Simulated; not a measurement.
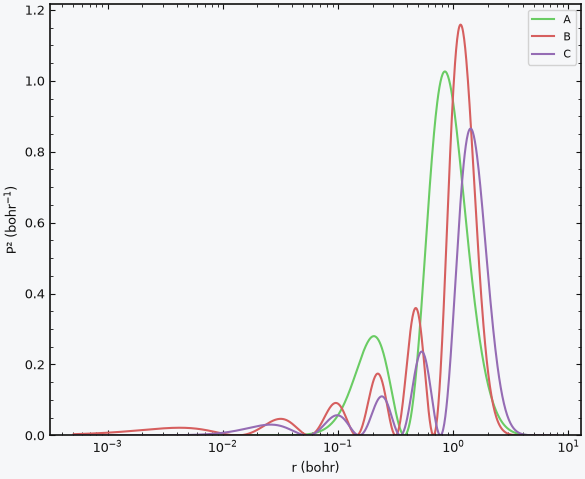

System: the Es²⁺ ion, configuration [Rn] 5f11 (high spin). It sits in a hard spherical wall of radius 8 bohr. All numbers are computed, not measured: scalar-relativistic Kohn-Sham, PBEsol, spin-polarised, spherical densities, point nucleus (the in-house radial solver).

```
Z 99
configuration [Rn] 5f11 7s0 6d0 7p0
relativity scalar-relativistic
functional pbe_sol,pbe_sol
spin polarised
nucleus point
wall 8 bohr
c 137.035999084
```

The plot shows the radial probability densities P² of 5f up, 6p up and 6s up.

Which curve belongs to which orbital?

Answer. A is 5f up; B is 6s up; C is 6p up. 5f up: outer maximum at 0.848 bohr, ⟨r⟩ = 1.14 bohr, 1 node, eigenvalue −19.8 eV; 6s up: outer maximum at 1.16 bohr, ⟨r⟩ = 1.27 bohr, 5 nodes, eigenvalue −73.6 eV; 6p up: outer maximum at 1.42 bohr, ⟨r⟩ = 1.61 bohr, 4 nodes, eigenvalue −39.6 eV.

Timing: the run behind this took 0.5 s on one thread (processor not recorded).
